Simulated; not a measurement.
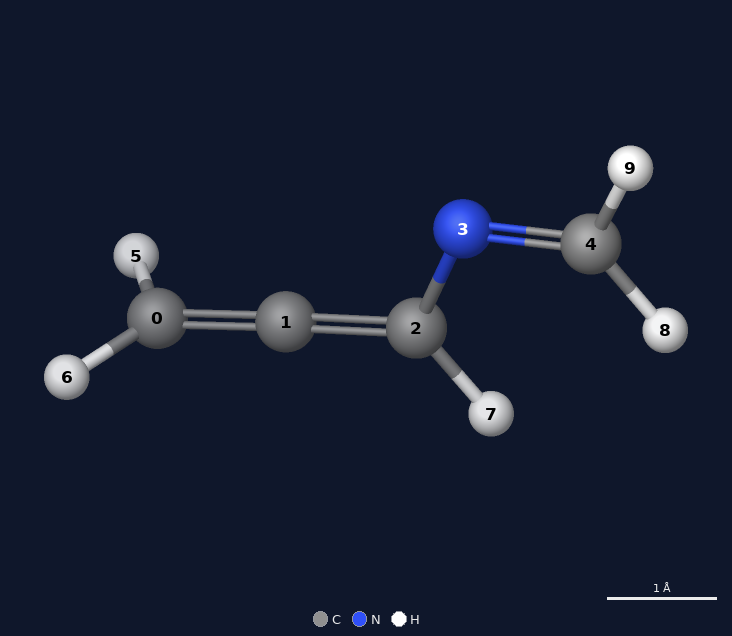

The picture shows the input geometry. Atoms are numbered from 0, in the order of the input.

The calculation was set up as follows.

```yaml
crystal:
  periodic: [false, false, false]
  atoms:
    - {symbol: C, position_ang: [-1.826387, 1.376756, 0.843533]}
    - {symbol: C, position_ang: [-0.953193, 0.605445, 0.276553]}
    - {symbol: C, position_ang: [-0.091761, -0.181668, -0.319500]}
    - {symbol: N, position_ang: [1.191044, -0.388425, 0.186364]}
    - {symbol: C, position_ang: [1.951207, -1.168654, -0.458992]}
    - {symbol: H, position_ang: [-1.890978, 2.432290, 0.596343]}
    - {symbol: H, position_ang: [-2.514218, 0.994523, 1.592026]}
    - {symbol: H, position_ang: [-0.387146, -0.692357, -1.241346]}
    - {symbol: H, position_ang: [1.646755, -1.678658, -1.382397]}
    - {symbol: H, position_ang: [2.957879, -1.350352, -0.089685]}
basis:
  gaussian: {orbitals: "6-31G*"}
hamiltonian: {xc: {name: r2SCAN}, dispersion: d3bjatm}
md: {timestep: 0.5 fs, n_steps: 20, ensemble: nve, temperature: 300, initial_velocities: maxwell_boltzmann, seed: 873}
```

It was started with:

```sh
dft run in.yaml --threads 2 --pin off --events-out ev --progress --plain --max-ram 4352MiB
```

Result (its end):

```
mean field -5712.94344761 eV, -209.9467993276 hartree, gradient 1.9e-5 eV, S^2 0.000000; 1 other end points of the search recorded, 0 dependent functions left out
the calculation of the forces begins
reference -5712.94345431 eV, -209.9467995737 hartree; 18, 18 occupied and 67, 67 virtual orbitals, 1052 factors
md step    20: t =    10.00 fs  T =   114.4 K  F+E_penalty+E_count = -5712.99373883 eV  E_kin = 0.118342 eV  conserved = -5712.87539655 eV  (51 SCF iters)
Total energy: -5712.99374553 eV, -209.9486477418 hartree
Atom 0 at    -1.829317     1.407181     0.866123 Å, force     1.266307    -1.350589    -0.187296 eV/Å
Atom 1 at    -0.957672     0.608500     0.261796 Å, force    -0.694496     0.301946    -0.094535 eV/Å
Atom 2 at    -0.134796    -0.247632    -0.354260 Å, force     0.779190     1.831967     0.801526 eV/Å
Atom 3 at     1.179553    -0.373826     0.180574 Å, force    -0.017395    -1.028437    -0.245109 eV/Å
Atom 4 at     1.996243    -1.159442    -0.440600 Å, force    -1.236421    -0.025185    -0.493322 eV/Å
Atom 5 at    -1.885707     2.473223     0.700846 Å, force     0.062307     0.273560    -0.211883 eV/Å
Atom 6 at    -2.392111     1.009689     1.706227 Å, force    -0.356760    -0.030418    -0.016634 eV/Å
Atom 7 at    -0.350514    -0.608037    -1.354101 Å, force    -0.268779    -0.555299    -0.204134 eV/Å
Atom 8 at     1.725092    -1.654698    -1.421057 Å, force     0.282895     0.249555     0.736798 eV/Å
Atom 9 at     2.939640    -1.440293     0.025176 Å, force     0.183153     0.332901    -0.085411 eV/Å
Dipole moment:    -0.102341    -0.077364    -0.197863 e Å
```

The calculation finished and met its thresholds.

Time and hardware: the run behind this (10 atoms in its input) took 43 s of wall time on 2 threads of Arm Neoverse V2. The host was shared, and the program was a development build.
